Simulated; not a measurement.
# Relaxation around Y on the In site in InP

Y on the In site in InP, a crystal with space group F4̄3m: neutral, in a supercell of 54 atoms. The atoms were relaxed with r²SCAN.

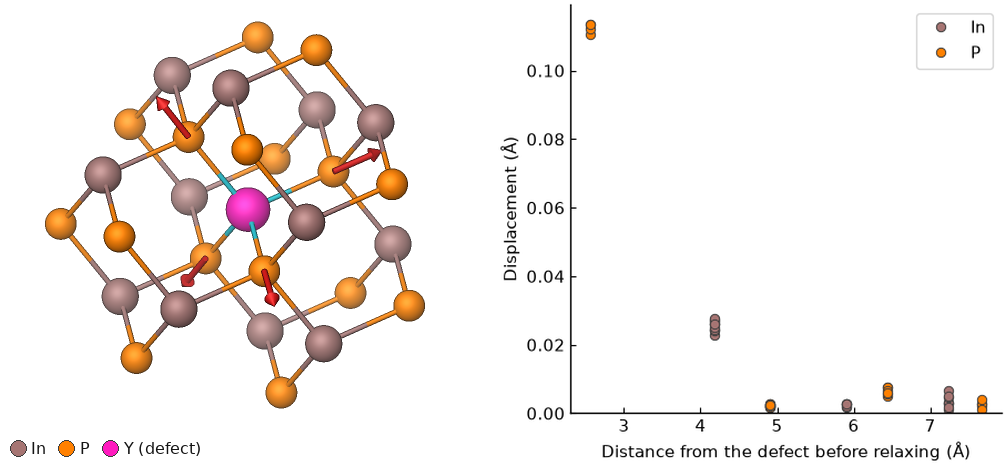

Left: the surroundings of the defect before relaxing, with arrows 13 times as long as the displacements. Right: how far each other atom moves.

The nearest neighbours of the Y atom are four P. Their distance from it grows from 2.56 to 2.67 Å on average. The largest displacement of another atom is 0.11 Å; beyond 6.3 Å, half the shortest distance between a defect and its periodic image, no atom moves by more than 0.01 Å.

The run (relaxation of atoms, r2SCAN, YIn26P27, 54 atoms, k-mesh 2×2×2, cutoff 500 eV) took 9 min on 4 threads of Arm Neoverse V1, shared host.
